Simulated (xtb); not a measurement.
**Run report: C3H6GeN, geometry relaxation (part 4 of 4)**

Continued. System: C3H6GeN, multiplicity 2. Method: GFN2-xTB (xtb 6.7.1). The geometry comes from this level: GFN2-xTB.

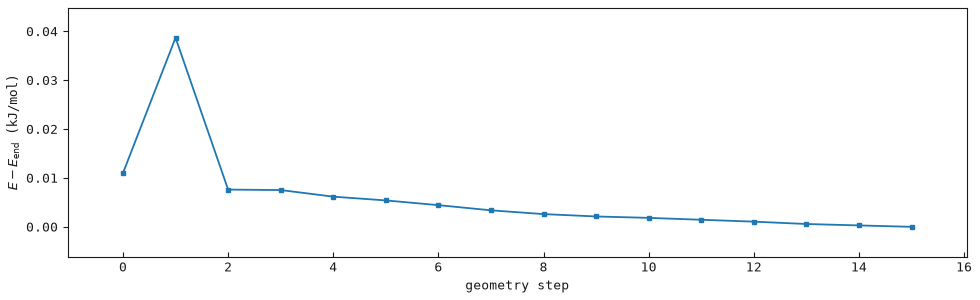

Fig. 1: Progress of the relaxation, step by step (steps are counted from 0).

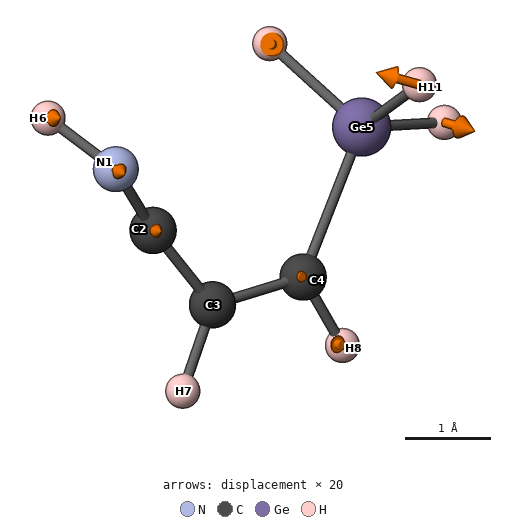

Fig. 2: The starting structure with the displacements as orange arrows, magnified 20 times (ball-and-stick view, seen at a tilt). The two geometries are laid on each other by the best rigid fit. H11 moves most after the best rigid fit: 0.028 Å. Largest moves by element: H 0.028 Å, N 0.010 Å, C 0.008 Å, Ge 0.004 Å. After 15 geometry steps the energy has fallen by 0.01 kJ/mol. (Atoms are counted from 1 in the order of the input.)

The run was set up as follows.

The input (struc.xyz):
```
11
start
N      0.26841000     1.66372000     1.86396000
C     -0.36000000     0.74687000     1.38559000
C     -0.81814000    -0.44648000     1.00202000
C     -0.50098000    -1.06053000    -0.20567000
Ge     0.71246000    -0.31886000    -1.49337000
H      0.01822000     2.64095000     1.77148000
H     -1.52689000    -0.91389000     1.67663000
H     -0.96040000    -2.01787000    -0.39808000
H      0.38065000     1.11091000    -1.80324000
H      0.64793000    -1.09344000    -2.76747000
H      2.13873000    -0.31138000    -1.03186000
```

Command:
```bash
xtb struc.xyz --uhf 1 --opt vtight | tee run.log
```

Results in brief:

- outcome: converged
- electrons treated: 27
- total energy: −14.199452 hartree
- dispersion energy: −0.006722 hartree
- basis functions: 32
- dipole moment: 2.23 D
- hardware: 1 thread of Intel Xeon @ 2.50GHz (Skylake/Cascade Lake), 189 GiB of memory available, shared host
- peak memory: 0.071 GiB

Notes:

Also noted for this run: no spin polarisation: high-spin states lie too high.

Time and hardware: the xtb run behind this (11 atoms in its input) took 0.31 s of wall time on one thread of Intel Xeon at 2.5 GHz (Skylake/Cascade Lake). The machine was shared with other jobs, which can slow a run.
